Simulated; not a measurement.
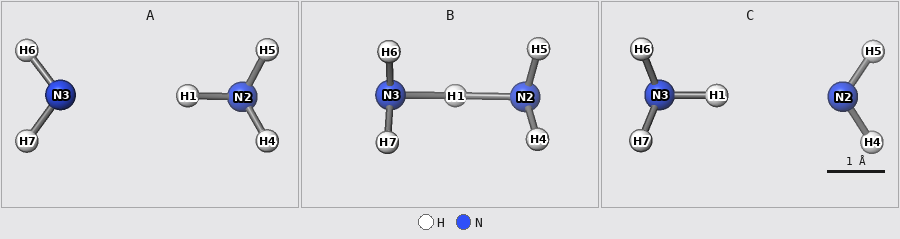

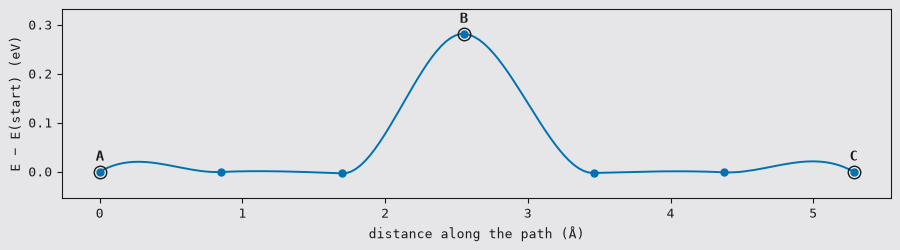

A search for the minimum-energy path of N$_{2}$H$_{5}$ (multiplicity 2), made up of NH3 and NH₂ by the nudged elastic band. Images are numbered from 0 (start) to 6 (end). Frames A to C are images 0, 3, 6. Style: ball-and-stick. Shown face on.

Theory: UKS PBE0-D4/def2-SVP.

The input:
```yaml
crystal:
  periodic: [false, false, false]
  atoms:
    - {symbol: H, position_ang: [0.049343, 0.069143, -0.592441]}
    - {symbol: N, position_ang: [-0.126882, 0.308819, -1.564576]}
    - {symbol: N, position_ang: [-0.002365, -0.259487, 1.653346]}
    - {symbol: H, position_ang: [-0.068567, -0.549581, -2.098790]}
    - {symbol: H, position_ang: [0.640332, 0.894444, -1.871284]}
    - {symbol: H, position_ang: [0.108007, 0.484669, 2.350544]}
    - {symbol: H, position_ang: [-0.599969, -0.948007, 2.123301]}
basis:
  gaussian: {orbitals: def2-SVP}
magnetization: {spin_polarized: true, initial_magnetization: 1}
hamiltonian: {xc: pbe0, dispersion: d4}
neb:
  images: 5
  climbing: true
  max_iterations: 40
  initial_path: idpp
  final_atoms:
    - {symbol: H, position_ang: [-0.101026, -0.043684, 0.588612]}
    - {symbol: N, position_ang: [0.416982, 0.052185, -1.620653]}
    - {symbol: N, position_ang: [-0.520311, 0.015067, 1.512813]}
    - {symbol: H, position_ang: [-0.034969, -0.519031, -2.342854]}
    - {symbol: H, position_ang: [0.684014, 0.908547, -2.118073]}
    - {symbol: H, position_ang: [0.131312, 0.515712, 2.104696]}
    - {symbol: H, position_ang: [-0.576104, -0.928797, 1.875559]}
```

Command:
```bash
dft run in.yaml --threads 2 --pin off --events-out ev --progress --plain --max-ram 4352MiB
```

**Describe the mechanism and the energy profile.**

The two ends have the same energy, and the highest point, image 3, lies 0.282 eV above the start. A hydrogen atom shifts from one atom to another. Breaking: H1–N2 (1.02 → 1.25 at the top → 2.27 Å). Forming: H1–N3 (2.27 → 1.24 at the top → 1.02 Å). The band converged in 12 iterations. The largest component of the band force went from 4.7 to 0.048 eV/Å. The climbing image converged on the top of the path. The largest force component is 0.43 eV/Å at the start and 0.46 eV/Å at the end; unless such forces sit on atoms held in place, that end is no minimum, and the barrier measured from it can be far off.

Limits of the set-up: the start holds two separate molecules, 2.3 Å apart at their closest, whose relative position is a soft coordinate.

Cost: 67 s on 2 threads of Arm Neoverse V2, on a shared host.
